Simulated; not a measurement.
**C₂OSn: density, localisation and related maps**

Input file:

```
crystal:
  periodic: [false, false, false]
  atoms:
    - {symbol: C, position_ang: [0.837137, -1.126327, 1.426209]}
    - {symbol: C, position_ang: [0.047097, -0.594606, 0.357297]}
    - {symbol: O, position_ang: [1.478143, -0.355422, 0.567619]}
    - {symbol: Sn, position_ang: [-1.614717, -0.273405, -0.746805]}
basis:
  gaussian:
    orbitals: def2-TZVPD
hamiltonian:
  xc: {name: PBE0}
output:
  forces: true
  orbitals: {seedname: orbitals}
```

Command:

```sh
dft run input.yaml --threads 1 --pin off --max-ram 2610MiB --events-out events.jsonl --progress --plain --runs-dir runs
```

Geometry: B3LYP-D3(BJ)/def2-SVP; core potentials replace the inner electrons of Sn.

Theory: isolated molecule in a Gaussian basis; Kohn-Sham density functional theory, functional PBE0.

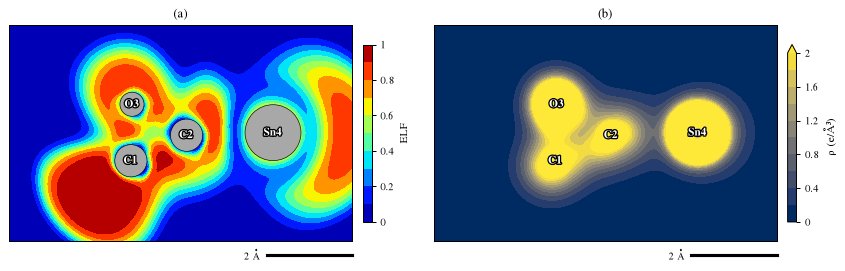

Figure 1. (a) electron localisation function; (b) electron density on the molecular plane. Grey discs cover the atomic cores in the ELF map.

### Read the bonding off the picture.

The plane passes through C, O and Sn nuclei.
C–O (1.32 Å): the density is about 2.6 e/Å³ at the midpoint; the ELF peaks at about 0.85 between the atoms: a polar covalent bond.
C–C (1.43 Å): ρ at the midpoint is about 1.9 e/Å³; the ELF peaks at about 0.85 between the atoms, as expected for a covalent bond.
C–Sn (2.02 Å): ρ is about 0.81 e/Å³ halfway; the ELF peaks at about 0.85 in the valence shell of C, 0.7 Å from its nucleus, and drops to about 0.20 between the two atoms.
C–O (1.47 Å): the density is about 1.7 e/Å³ at the midpoint, with its minimum of 1.5 e/Å³ about 0.6 Å from C; the ELF peaks at about 0.80 between the atoms, as expected for a shared but strongly polarised pair.
The ELF also peaks beside C1 and O3, away from the bonds: lone-pair regions.

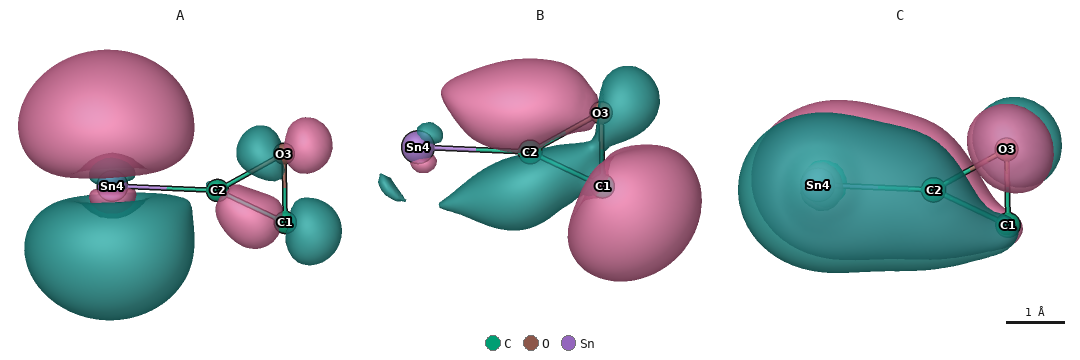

Figure 2. Three frontier orbitals at ±0.08 Å⁻³ᐟ² (teal and pink are the two phases), in no order.

### Order the three orbitals by energy and name them.

B is the HOMO−1 (−7.34 eV). It lies mainly on C1 (about 60 %), C2 (about 20 %), O3 (about 10 %) and Sn4 (about 5 %); it is symmetric in the molecular plane (an in-plane orbital: σ, lone-pair or in-plane π type). C is the HOMO (−5.97 eV). It lies mainly on Sn4 (about 45 %), C2 (about 35 %) and O3 (about 15 %); it changes sign across the molecular plane (π type); π-bonding across C2–Sn4; π-antibonding (a node) across C2–O3. A is the LUMO (−3.35 eV). By Hirshfeld shares it lies mainly on Sn4 (about 85 %); it is symmetric in the molecular plane (an in-plane orbital: σ, lone-pair or in-plane π type).

### What is the HOMO–LUMO gap?

2.62 eV between the orbital energies.

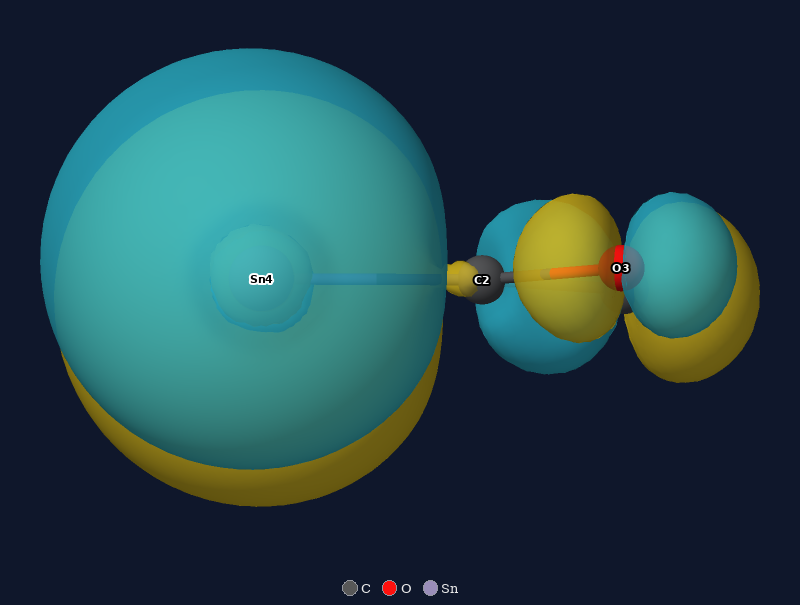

Figure 3. The LUMO at ±0.06 Å⁻³ᐟ² (yellow and cyan are the two phases), seen from one side.

### Where does this orbital lie, and at what energy?

By Hirshfeld shares it lies mainly on Sn4 (about 85 %); it is symmetric in the molecular plane (an in-plane orbital: σ, lone-pair or in-plane π type). Its energy is −3.35 eV.

Timing: the run behind this (4 atoms in its input) needed 6.3 s of wall time on one thread of Arm Neoverse V1. The host was shared, so the time is rough. The program was a development build.
